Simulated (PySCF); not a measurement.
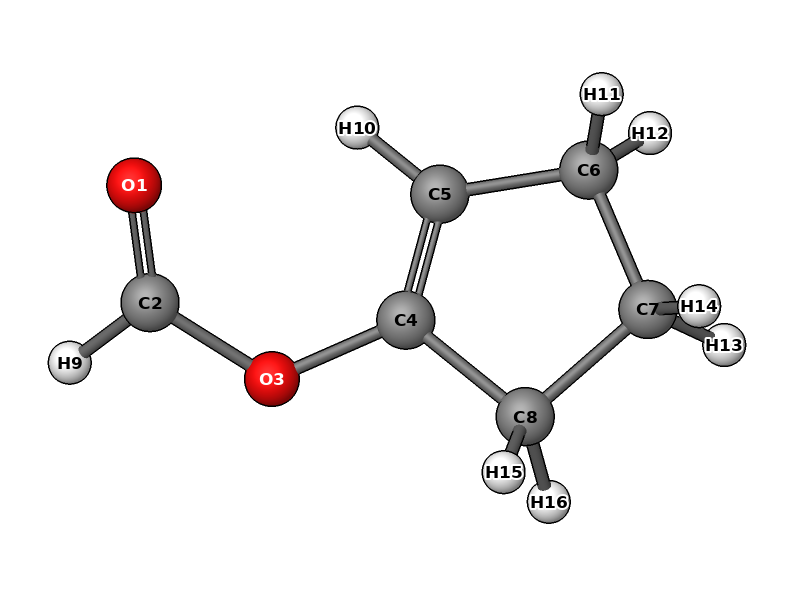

The questions are on isotropic NMR shieldings of the O atoms. Geometry: a frame of a GFN2-xTB molecular-dynamics simulation, not a minimum. Level of theory: GIAO PBE0/pcSseg-1 NMR shielding, non-relativistic, gas phase (PySCF 2.14.0).

List the isotropic NMR shieldings of the O atoms.

```csv
atom,σ (ppm)
O1,−148.8
O3,48.8
```

Time and hardware: the PBE0/pcSseg-1 NMR shielding run behind this (16 atoms in its input) took 21 s on one thread (processor not recorded).
